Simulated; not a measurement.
# Neighbours in Y, shell by shell

Y in the cubic space group Im3̄m; a = 3.910 Å. Cell and atoms were relaxed with LDA.

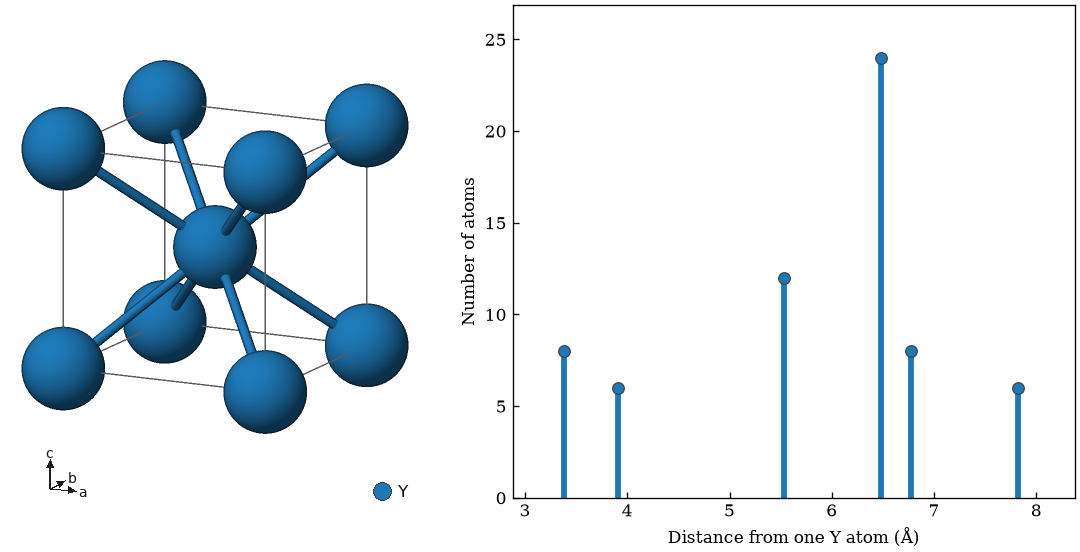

Counting outward from one Y, the atoms come in shells: 8 Y at 3.39 Å, 6 Y at 3.91 Å, 12 Y at 5.53 Å and 24 Y at 6.48 Å. Eight nearest neighbours with six more only 15 % farther out mark a body-centred cubic lattice. A pair distribution function has its peaks at these distances, each broadened by the atoms' motion.

| distance (Å) | element | atoms |
| --- | --- | --- |
| 3.386 | Y | 8 |
| 3.910 | Y | 6 |
| 5.529 | Y | 12 |
| 6.484 | Y | 24 |
| 6.772 | Y | 8 |
| 7.819 | Y | 6 |

This arrangement was built for the calculation; it isn't taken from a measured crystal.

Cost of the run (cell relaxation, LDA, Y, 1 atom, k-mesh 14×14×14, cutoff 420 eV): 2.3 s of wall time on 8 threads of Intel Xeon at 2.70GHz, shared host.
